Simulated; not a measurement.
## Electronic structure of C12H9NO2Te (SMILES O=C(O)Cc1c[te]c2c1[nH]c1ccccc12) in real space

Input file:

```
crystal:
  periodic: [false, false, false]
  atoms:
    - {symbol: C, position_ang: [-3.249629, 3.212071, 0.690913]}
    - {symbol: C, position_ang: [-1.951075, 3.433850, 1.450038]}
    - {symbol: C, position_ang: [-0.783133, 2.691773, 0.828764]}
    - {symbol: C, position_ang: [0.278471, 3.338293, 0.232330]}
    - {symbol: C, position_ang: [0.450179, 0.617850, 0.302100]}
    - {symbol: C, position_ang: [-0.681693, 1.255127, 0.841782]}
    - {symbol: C, position_ang: [-0.996722, -0.963236, 1.115002]}
    - {symbol: C, position_ang: [-1.507420, -2.236755, 1.418789]}
    - {symbol: C, position_ang: [-0.733325, -3.352126, 1.077652]}
    - {symbol: C, position_ang: [0.526553, -3.207207, 0.447508]}
    - {symbol: C, position_ang: [1.038297, -1.943232, 0.140197]}
    - {symbol: C, position_ang: [0.281163, -0.796689, 0.464616]}
    - {symbol: "N", position_ang: [-1.540666, 0.288377, 1.346417]}
    - {symbol: O, position_ang: [-3.709210, 3.929443, -0.169297]}
    - {symbol: O, position_ang: [-3.867730, 2.051458, 1.081294]}
    - {symbol: Te, position_ang: [1.776570, 2.039791, -0.457718]}
    - {symbol: H, position_ang: [-4.657986, 1.964371, 0.503270]}
    - {symbol: H, position_ang: [-2.090326, 3.103503, 2.501651]}
    - {symbol: H, position_ang: [-1.752664, 4.520245, 1.442798]}
    - {symbol: H, position_ang: [0.374755, 4.427589, 0.131990]}
    - {symbol: H, position_ang: [-2.505360, 0.483484, 1.620589]}
    - {symbol: H, position_ang: [-2.484135, -2.352016, 1.912600]}
    - {symbol: H, position_ang: [-1.111253, -4.359991, 1.306123]}
    - {symbol: H, position_ang: [1.109598, -4.105833, 0.196331]}
    - {symbol: H, position_ang: [2.017363, -1.838454, -0.351675]}
basis:
  gaussian: {orbitals: def2-SVP}
hamiltonian: {xc: {name: PBE0}}
output: {forces: true, orbitals: {seedname: orbitals}}
```

Run with:

```sh
dft run input.yaml --threads 8 --pin off --max-ram 20880MiB --events-out events.jsonl --progress --plain --runs-dir runs
```

Geometry: PBE-D3(BJ)/def2-SVP; core potentials replace the inner electrons of Te.

All numbers below come from isolated molecule in a Gaussian basis; Kohn-Sham density functional theory, functional PBE0.

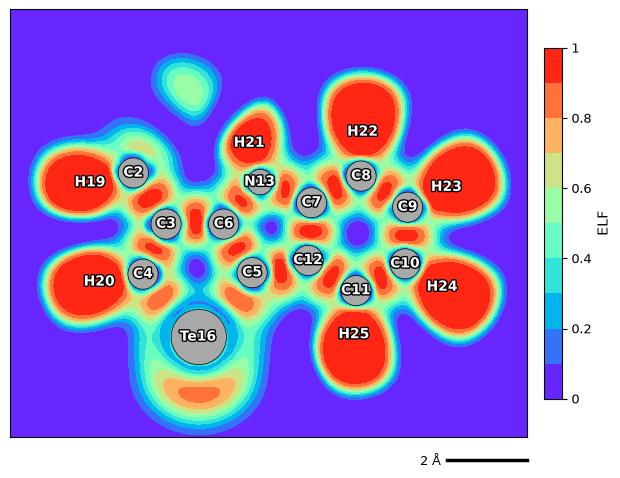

Figure 1. Electron localisation function on the plane of atoms C9, C10 and C11. Grey discs cover the atomic cores.

Read the bonding off the picture.

Answer.
- The section cuts through C, N, Te and H sites.
- C–C (1.38 Å): the ELF peaks at about 0.90 between the atoms; a covalent bond.
- C–N (1.38 Å): the ELF peaks at about 0.90 between the atoms (a covalent bond).
- C–Te (2.09 Å): the ELF peaks at about 0.90 between the atoms; localised, covalent bonding.
- C–C (1.43 Å): the ELF peaks at about 0.95 between the atoms: a covalent bond.
- The ELF also peaks beside Te16, away from the bonds: lone-pair regions.

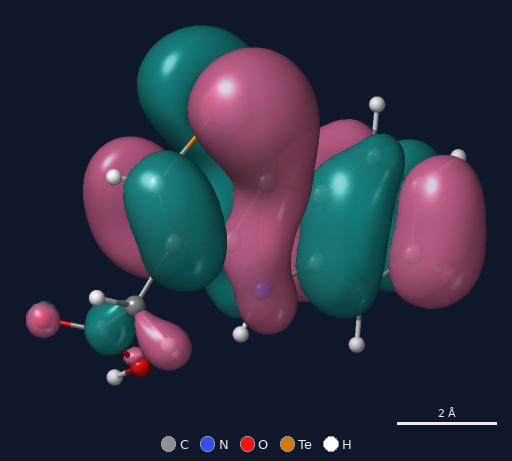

Figure 2. The HOMO−1 at ±0.05 Å⁻³ᐟ² (teal and pink are the two phases), seen at a tilt.

What is the character of this orbital?

Answer. Its weight (Hirshfeld) is mainly on Te16 (about 20 %), C4 (about 10 %), C12 (about 10 %), C3 (about 10 %), C7 (about 10 %) and C9 (about 10 %). Its energy is −5.92 eV.

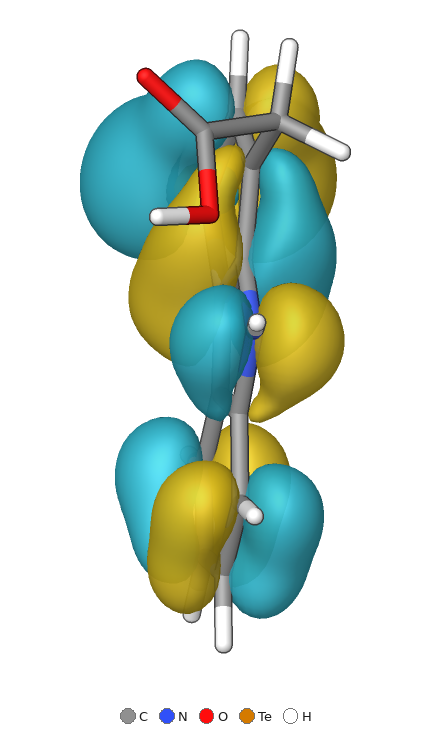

Figure 3. The HOMO at ±0.08 Å⁻³ᐟ² (yellow and cyan are the two phases), seen at an oblique angle.

Where does this orbital lie, and at what energy?

Answer. Its weight (Hirshfeld) is mainly on Te16 (about 25 %), C5 (about 15 %), N13 (about 10 %), C6 (about 10 %), C11 (about 5 %) and C4 (about 5 %). Its energy is −5.73 eV.

Run time: the run behind this (25 atoms in its input) needed 15 s of wall time on 8 threads of Intel Xeon Platinum 8259CL (Skylake/Cascade Lake). The host was shared with other jobs. The program was a development build.
